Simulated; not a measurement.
# honeycomb GeSe 3 layers, AB: dipole of the cell against applied field, fitted and tested on a withheld row

System: honeycomb GeSe 3 layers, AB, 3 Se and 3 Ge in the cell. Cell as run: a = 3.663, b = 3.663, c = 28.852 Å, angles 90.0, 90.0, 120.0°, 6 atoms. From the study “3-layer honeycomb GeSe (AB) in a perpendicular field”.

Method: plane-wave DFT, PBE-D3(BJ), built-in PAW (set soft_1); response to a field along the normal, atoms held; PAW set soft_1. The program's warnings: xc potential rough in thin density. Semilocal functionals give gaps that are too small, and excitons are not included. Spin-orbit coupling is left out.

The table, with one value held back:

```
applied field (V/Å)  dipole of the cell (e·Å)
               -0.2                   -0.0660
               -0.1                    0.0140
                  0                    0.0931
                0.1                         ?
                0.2                    0.2499
               0.35                    0.3669
```

Fit the rows given and predict the dipole of the cell at applied field = 0.1 V/Å.

**Law.** In a weak field the induced dipole is proportional to the field, so the points should lie on a straight line whose intercept is the permanent dipole. In symbols, p = c0 + c1 F, with dipole of the cell in e·Å.

**Fit.** Least squares on 5 rows: the means are 0.05 for F and 0.13158 for the value; the sums about the means are Sxx = 0.2 and Sxy = 0.1573. So c1 = Sxy/Sxx = 0.7865 and c0 = 0.13158 − c1 × 0.05 = 0.092255.

```csv
applied field (V/Å),computed,fit,computed − fit
-0.2,-0.0660,-0.06504,-0.00096
-0.1,0.0140,0.01361,0.00039
0,0.0931,0.09226,0.00084
0.2,0.2499,0.24955,0.00035
0.35,0.3669,0.36753,-0.00063
```

The slope, 0.786 e Å²/V, is the response of the cell; times 14.40 eV Å it is a polarisability volume α of 11.3 Å³. Over the cell's area of 11.62 Å², 4πα/A = 12.2 Å, which in a slab model is d (1 − 1/ε).

**Prediction.** At applied field = 0.1 V/Å the law predicts 0.17091 e·Å. The computed value is 0.1717 e·Å, 0.00079 above the prediction (0.5 % of it). The row lies between fitted rows, so this is an interpolation. The miss is about equal to the rms residual of the fit, 0.00068.

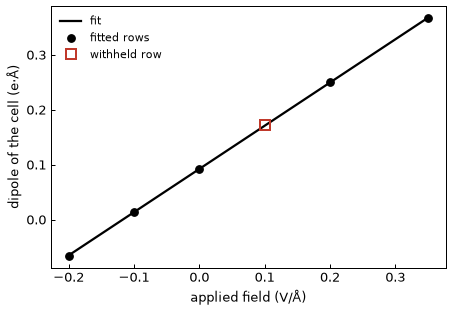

The rows, the fitted law and the withheld row.

Measured cost of this study's runs, whether or not they are used above (PBE-D3(BJ), GeSe, 6 atoms, k-mesh 18×18×1, cutoff 420 eV), all on 4 threads of Arm Neoverse V1, shared host:

| run | runs | wall time |
| --- | --- | --- |
| SCF, bands and DOS | 2 | 51 to 53 s each |
| SCF and bands | 4 | 39 to 41 s each |

[Logs are printed without paths, hosts, clocks, repeated set-up lines and the standing remarks that a program may print on its own settings, such as how far it seeks lower states.]

[Hosts, paths, dates, database ids (printed as entryN), source tags and the programs' standing remarks are cut or masked in the printed files.]

[Maps of the electrostatic potential energy from the program leave out the sawtooth potential of an applied field or a dipole correction, so their vacuum need not be flat; planar profiles and work functions include it.]
